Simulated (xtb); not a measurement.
## Run report: C2H2ClGaO, geometry relaxation (part 1 of 5)

- system: C2H2ClGaO
- method: GFN0-xTB (xtb 6.7.1)

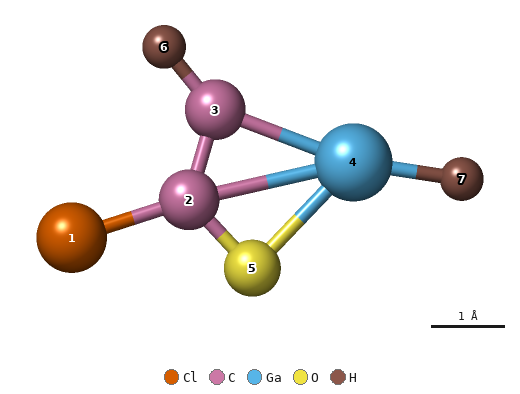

The structure as given in the input (ball-and-stick view, seen on its broad side; atoms are numbered from 1 in the order of the input). Sticks mark near contacts.

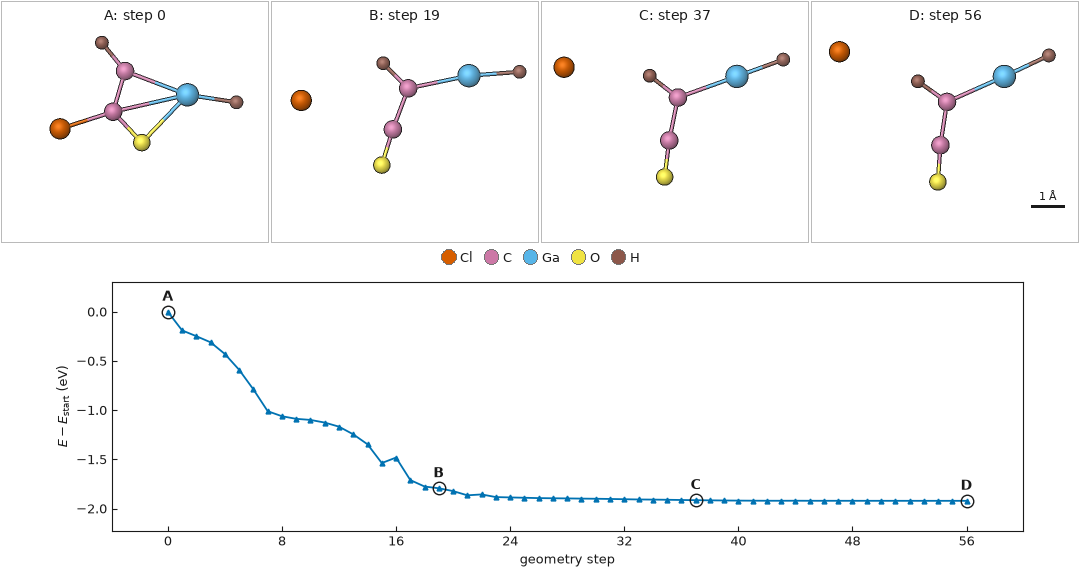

Frames of the relaxation (ball-and-stick view, seen on its broad side) above the curves, on which the letters mark them (steps are counted from 0).

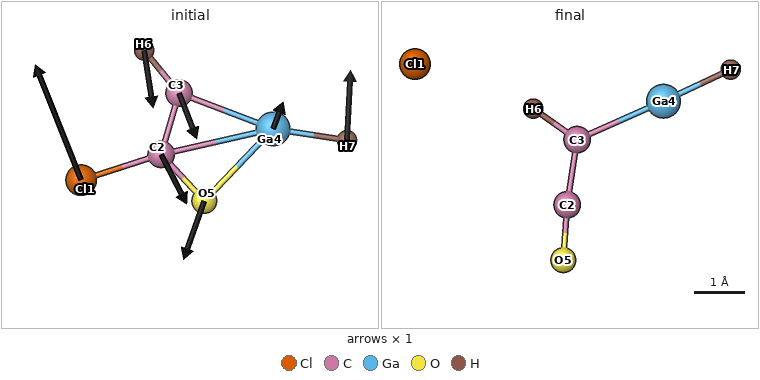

Before (left) and after (right) the relaxation, at one scale (ball-and-stick view, seen on its broad side). The black arrows give the displacements, at true length. The atom that moves furthest after the best rigid fit is Cl1 (2.53 Å). By element the largest moves are Cl 2.53 Å, H 1.43 Å, O 1.27 Å, C 1.15 Å, Ga 0.60 Å. Among the contacts that change: Cl1–C2 1.700 → 4.191 Å, Ga4–O5 2.014 → 3.801 Å, C2–Ga4 2.324 → 2.862 Å, C2–O5 1.283 → 1.122 Å. Bonds break: Cl1–C2 (1.70 → 4.19 Å), Ga4–O5 (2.01 → 3.80 Å). Among the angles that change: C3–C2–O5 120.3° → 175.3°, C2–C3–Ga4 85.4° → 122.7°, Ga4–C3–H6 149.8° → 120.8°. Over 56 geometry steps the energy falls by 1.921 eV. (Atoms are counted from 1 in the order of the input.)

The input that produced these results follows, with the program's output.

**Input file (mol.xyz)**
```
7
start
Cl    -1.00805    -2.13810     1.00098
C     -0.38352    -0.74040     0.26090
C      0.61349    -0.04960     0.72712
Ga     0.31693     1.15593    -0.88451
O     -1.05578    -0.31116    -0.74431
H      1.25903    -0.38851     1.57330
H      0.28172     2.28536    -1.89371
```

Launch command:
```bash
xtb mol.xyz --gfn 0 -o tight > mol.out 2> xtb.err
```

**What the program printed**
```
* xtb version 6.7.1
   ID    Z sym.   atoms
    1   17 Cl     1
    2    6 C      2, 3
    3   31 Ga     4
    4    8 O      5
    5    1 H      6, 7

           -------------------------------------------------
          |                Calculation Setup                |
           -------------------------------------------------

          program call               : xtb mol.xyz --gfn 0 -o tight
          coordinate file            : mol.xyz
          omp threads                :                     1

           -------------------------------------------------
          |                 G F N 0 - x T B                 |
           -------------------------------------------------

      * Hamiltonian:
        H0-scaling (s, p, d)           2.000000    2.486800    2.270000
        zeta-weighting                 1.000000
      * Dispersion:
        s8                             2.850000
        a1                             0.800000
        a2                             4.600000
        s9                             0.000000
      * Repulsion:
        kExp                           1.500000
        rExp                           1.000000
      * Coulomb:
        alpha                          0.000000
        third order                    atomic
        anisotropic                    false
      * Polar bond correction:
        rad-shift                      0.053700
        strength                      -0.012900
        en-exp                         3.484700
        en-scale                       0.509700

          ...................................................
          :                      SETUP                      :
          :.................................................:
          :  # basis functions                  36          :
          :  # atomic orbitals                  34          :
          :  # shells                           16          :
          :  # electrons                        26          :
          :  electronic temp.          300.0000000     K    :
          :  accuracy                    1.0000000          :
          :  -> integral cutoff          0.2500000E+02      :
          :  -> integral neglect         0.1000000E-07      :
          ...................................................
  Checking positiv definite overlap ...  done.

         #    Occupation            Energy/Eh            Energy/eV
      -------------------------------------------------------------
         1        2.0000           -0.9713957             -26.4330
       ...           ...                  ...                  ...
         7        2.0000           -0.5091927             -13.8558
         8        2.0000           -0.5012022             -13.6384
         9        2.0000           -0.4452462             -12.1158
        10        2.0000           -0.4426388             -12.0448
        11        2.0000           -0.4242206             -11.5436
        12        2.0000           -0.4185849             -11.3903
        13        2.0000           -0.3980212             -10.8307 (HOMO)
        14                         -0.2830479              -7.7021 (LUMO)
        15                         -0.2267198              -6.1694
        16                         -0.1822289              -4.9587
        17                         -0.1421889              -3.8692
        18                         -0.1239532              -3.3729
       ...                                ...                  ...
        34                          1.3699645              37.2786
      -------------------------------------------------------------
                  HL-Gap            0.1149733 Eh            3.1286 eV
             Fermi-level            0.0000000 Eh            0.0000 eV

 EHT (total)                   0 d,  0 h,  0 min,  0.005 sec
 EHT setup                      ...        0 min,  0.000 sec (  2.848%)
 Coordination number            ...        0 min,  0.000 sec (  0.875%)
 EEQ model density              ...        0 min,  0.000 sec (  1.033%)
 D4 Dispersion                  ...        0 min,  0.000 sec (  3.183%)
 Integral evaluation            ...        0 min,  0.001 sec ( 30.567%)
 Cholesky factorization         ...        0 min,  0.000 sec (  2.013%)
 Zeroth order Hamiltonian       ...        0 min,  0.001 sec ( 11.792%)
 Gradient calculation           ...        0 min,  0.002 sec ( 43.430%)

         :::::::::::::::::::::::::::::::::::::::::::::::::::::
         ::                     SUMMARY                     ::
         :::::::::::::::::::::::::::::::::::::::::::::::::::::
         :: total energy             -14.039236175652 Eh    ::
         :: gradient norm              0.096937253286 Eh/a0 ::
         :: HOMO-LUMO gap              3.128582260318 eV    ::
         ::.................................................::
         :: H0 energy                -14.068410453349 Eh    ::
         :: repulsion energy           0.107360592568 Eh    ::
         :: electrostat energy        -0.067471148204 Eh    ::
         :: -> Gsolv                   0.000000000000 Eh    ::
         ::    -> Gsasa                0.000000000000 Eh    ::
         ::    -> Gshift               0.000000000000 Eh    ::
         :: dispersion energy         -0.001949807214 Eh    ::
         :: short-range corr.         -0.008765359453 Eh    ::
         :: add. restraining           0.000000000000 Eh    ::
         :: total charge               0.000000000000 e     ::
         :::::::::::::::::::::::::::::::::::::::::::::::::::::

      -----------------------------------------------------------
     |                   =====================                   |
     |                        A N C O P T                        |
     |                   =====================                   |
     |               Approximate Normal Coordinate               |
     |                Rational Function Optimizer                |
      -----------------------------------------------------------
      -----------------------------------------------------------
     |                   =====================                   |
     |                        A N C O P T                        |
     |                   =====================                   |
     |               Approximate Normal Coordinate               |
     |                Rational Function Optimizer                |
      -----------------------------------------------------------

          ...................................................
          :                      SETUP                      :
          :.................................................:
          :   optimization level             tight          :
          :   max. optcycles                   200          :
          :   ANC micro-cycles                  20          :
          :   degrees of freedom                15          :
          :.................................................:
          :   RF solver                   davidson          :
          :   write xtbopt.log                true          :
          :   linear?                        false          :
          :   energy convergence         0.1000000E-05 Eh   :
          :   grad. convergence          0.8000000E-03 Eh/α :
          :   maxmium RF displ.          1.0000000          :
          :   Hlow (freq-cutoff)         0.1000000E-01      :
          :   Hmax (freq-cutoff)         5.0000000          :
          :   S6 in model hess.         20.0000000          :
          ...................................................

generating ANC from exact Hessian ...
Using Lindh-Hessian (1995)
 Shifting diagonal of input Hessian by    7.6477010585166844E-003
 Lowest  eigenvalues of input Hessian
    0.000000    0.000000    0.000000    0.000000    0.000000    0.000000
    0.010000    0.017593    0.021734    0.047318    0.076710    0.087243
    0.126257    0.184668    0.301931    0.434083    0.581428    0.736294
 Highest eigenvalues
    0.434083    0.581428    0.736294    1.100722    1.955587    2.116271

........................................................................
.............................. CYCLE    1 ..............................
........................................................................
     Diagonalization            ...        0 min,  0.001 sec
 * total energy  :   -14.0392362 Eh     change        0.0000000E+00 Eh
   gradient norm :     0.0969372 Eh/α   predicted     0.0000000E+00 (   0.00%)
   displ. norm   :     0.2222860 α      lambda       -0.1204953E-01
   maximum displ.:     0.1294375 α      in ANC's #6, #2, #12, ...

........................................................................
.............................. CYCLE    2 ..............................
........................................................................
     Diagonalization            ...        0 min,  0.001 sec
 * total energy  :   -14.0461941 Eh     change       -0.6957884E-02 Eh
   gradient norm :     0.0269762 Eh/α   predicted    -0.6322456E-02 (  -9.13%)
   displ. norm   :     0.2168418 α      lambda       -0.3582610E-02
   maximum displ.:     0.1240854 α      in ANC's #4, #2, #3, ...

........................................................................
.............................. CYCLE    3 ..............................
........................................................................
     Diagonalization            ...        0 min,  0.000 sec
 * total energy  :   -14.0483613 Eh     change       -0.2167201E-02 Eh
   gradient norm :     0.0250330 Eh/α   predicted    -0.1875530E-02 ( -13.46%)
   displ. norm   :     0.2061568 α      lambda       -0.2395361E-02
   maximum displ.:     0.1270875 α      in ANC's #3, #8, #2, ...

........................................................................
.............................. CYCLE    4 ..............................
........................................................................
     Diagonalization            ...        0 min,  0.001 sec
 * total energy  :   -14.0506517 Eh     change       -0.2290398E-02 Eh
   gradient norm :     0.0408909 Eh/α   predicted    -0.1248583E-02 ( -45.49%)
   displ. norm   :     0.8635922 α      lambda       -0.1258248E-01
   maximum displ.:     0.4731965 α      in ANC's #8, #3, #10, ...

........................................................................
.............................. CYCLE    5 ..............................
........................................................................
     Diagonalization            ...        0 min,  0.000 sec
 * total energy  :   -14.0550154 Eh     change       -0.4363732E-02 Eh
   gradient norm :     0.1340712 Eh/α   predicted    -0.1098319E-01 ( 151.69%)
   displ. norm   :     0.3181277 α      lambda       -0.1028867E-01
   maximum displ.:     0.2029434 α      in ANC's #3, #8, #2, ...

........................................................................
.............................. CYCLE    6 ..............................
........................................................................
     Diagonalization            ...        0 min,  0.000 sec
 * total energy  :   -14.0609165 Eh     change       -0.5901071E-02 Eh
   gradient norm :     0.0877755 Eh/α   predicted    -0.5664975E-02 (  -4.00%)
   displ. norm   :     0.2324836 α      lambda       -0.8489382E-02
   maximum displ.:     0.1383412 α      in ANC's #3, #8, #2, ...

........................................................................
.............................. CYCLE    7 ..............................
........................................................................
     Diagonalization            ...        0 min,  0.000 sec
 * total energy  :   -14.0682374 Eh     change       -0.7320956E-02 Eh
   gradient norm :     0.0647615 Eh/α   predicted    -0.4474108E-02 ( -38.89%)
   displ. norm   :     0.3998243 α      lambda       -0.1621875E-01
   maximum displ.:     0.2848035 α      in ANC's #8, #10, #11, ...

........................................................................
.............................. CYCLE    8 ..............................
........................................................................
     Diagonalization            ...        0 min,  0.000 sec
 * total energy  :   -14.0763591 Eh     change       -0.8121726E-02 Eh
   gradient norm :     0.0350486 Eh/α   predicted    -0.9405728E-02 (  15.81%)
   displ. norm   :     0.1842767 α      lambda       -0.2624182E-02
   maximum displ.:     0.1633580 α      in ANC's #3, #9, #7, ...

........................................................................
.............................. CYCLE    9 ..............................
........................................................................
     Diagonalization            ...        0 min,  0.000 sec
 * total energy  :   -14.0782485 Eh     change       -0.1889337E-02 Eh
   gradient norm :     0.0161576 Eh/α   predicted    -0.1356648E-02 ( -28.19%)
   displ. norm   :     0.1948600 α      lambda       -0.1534076E-02
   maximum displ.:     0.1487288 α      in ANC's #3, #7, #9, ...

........................................................................
.............................. CYCLE   10 ..............................
........................................................................
     Diagonalization            ...        0 min,  0.001 sec
 * total energy  :   -14.0792209 Eh     change       -0.9724436E-03 Eh
   gradient norm :     0.0140132 Eh/α   predicted    -0.7961610E-03 ( -18.13%)
   displ. norm   :     0.1364292 α      lambda       -0.4960400E-03
   maximum displ.:     0.0945337 α      in ANC's #3, #8, #10, ...
```

The xtb run behind this (7 atoms in its input) needed 0.3 s on one thread of Intel Xeon at 2.5 GHz (Skylake/Cascade Lake). The host was shared, so the time is rough.
